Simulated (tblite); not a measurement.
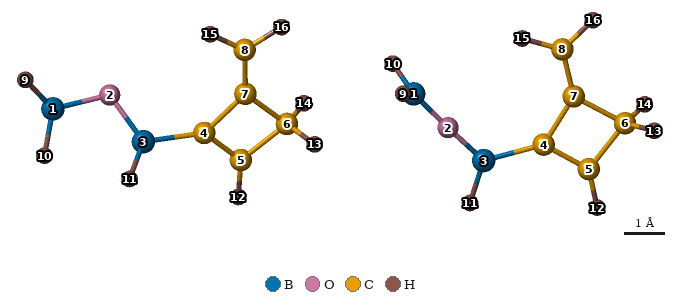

Two geometries of C5H8B2O, drawn at one scale. One is the start of a relaxation, the other its converged end. Style: ball-and-stick. Shown at a tilt.

All numbers below come from GFN2-xTB geometry optimisation, gas phase in tblite. 

### Which of the two is the end point?

The right one is the relaxed one. H10 moves most after the best rigid fit: 2.33 Å. By element the largest moves are H 2.33 Å, O 0.88 Å, B 0.84 Å, C 0.64 Å. Among the contacts that change: B1–O2 1.485 → 1.293 Å, O2–B3 1.456 → 1.304 Å, C5–H12 1.102 → 1.075 Å, C6–C7 1.507 → 1.524 Å. Among the angles between lasting bonds that change: B1–O2–B3 110.6° → 178.4°, H13–C6–H14 117.5° → 109.0°, C5–C6–H13 109.2° → 115.8°. Groups turn about B3–C4 by about 55°. The energy falls by 1.612 eV in 156 geometry steps.

Timing: the GFN2-xTB geometry optimisation behind this (16 atoms in its input) took 0.98 s on one thread of Arm Neoverse V1, with a peak memory of 0.18 GiB. The host was shared with other jobs.
